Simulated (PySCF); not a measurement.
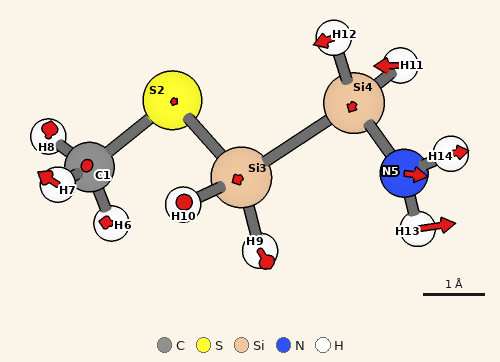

This is a relaxation of CH$_{9}$NSSi$_{2}$. The starting structure is drawn; red arrows show the displacements, 3 times their true length. The two geometries are superimposed by the best rigid fit.

A ball-and-stick model, seen from a free direction.

The start comes from GFN2-xTB. Its atoms were then displaced at random by about 0.01 Å.

Level of theory: PySCF 2.14.0, density-fitted response routines, PBE0-D3(BJ)/def2-SVP geometry optimisation, gas phase. 

Question: Which element moves most?

Answer: Hydrogen: up to 0.22 Å, against 0.14 Å for nitrogen.

Question: What happened in the run?

Answer: The atom that moves furthest after the best rigid fit is H13 (0.22 Å). Largest moves by element: H 0.22 Å, N 0.14 Å, C 0.09 Å, Si 0.07 Å, S 0.04 Å. Near-neighbour distances that change, for instance: Si3–H10 1.446 → 1.499 Å, C1–S2 1.783 → 1.822 Å, Si4–H12 1.456 → 1.495 Å, Si4–N5 1.699 → 1.736 Å. Among the angles between lasting bonds that change: S2–Si3–H9 104.6° → 110.7°, Si4–Si3–H10 117.2° → 111.3°, Si4–Si3–H9 115.9° → 110.5°. The energy falls by 5.37 kcal/mol in 7 geometry steps.

The PBE0-D3(BJ)/def2-SVP geometry optimisation behind this (14 atoms in its input) needed 53 s of wall time on one thread of Arm Neoverse V1, with a peak memory of 0.53 GiB. The host was shared with other jobs, which can slow a run.
